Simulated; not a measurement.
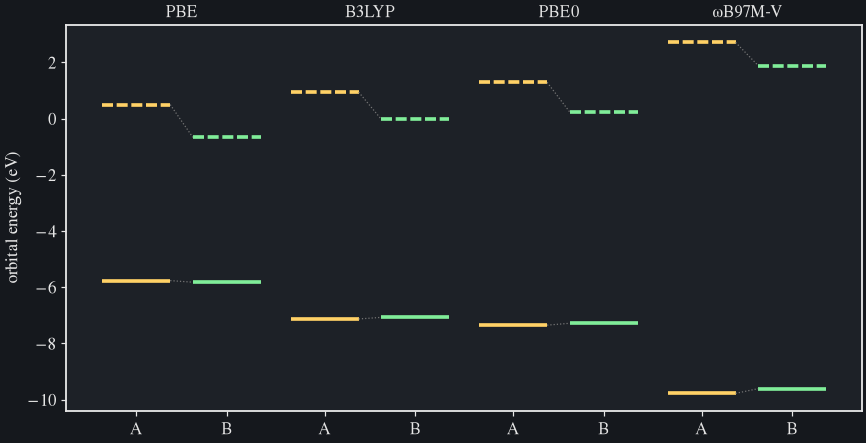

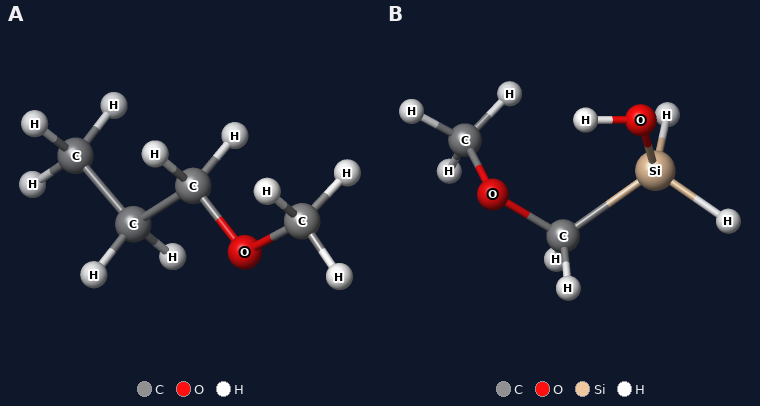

One change: A, C₄H₁₀O (SMILES CCCOC), becomes B, C₂H₈O₂Si (SMILES COC[SiH2]O). C₂H₅ on C is replaced by SiH₃O (bound through Si). HOMO (solid) and LUMO (dashed) computed in def2-TZVPP at PBE0-D4/def2-TZVP geometries, both minima by their frequencies, gas phase. Empty levels above zero depend strongly on the basis.

**What does the change do to HOMO and LUMO?**

PBE: the HOMO falls by 0.06 eV, the LUMO falls by 1.16 eV, and the separation goes from 6.26 to 5.15 eV. B3LYP: the HOMO rises by 0.06 eV, the LUMO falls by 0.97 eV, and the separation goes from 8.07 to 7.05 eV. PBE0: the HOMO rises by 0.07 eV, the LUMO falls by 1.06 eV, and the separation goes from 8.64 to 7.52 eV. ωB97M-V: the HOMO rises by 0.17 eV, the LUMO falls by 0.82 eV, and the separation goes from 12.49 to 11.50 eV.

**Do the functionals agree on the effect?**

Not on every direction; the HOMO shift lies between −0.06 and 0.17 eV and the LUMO shift between −1.16 and −0.82 eV, while the separations themselves differ by up to 6.3 eV between functionals.

Caveats: one conformer of each flexible molecule.
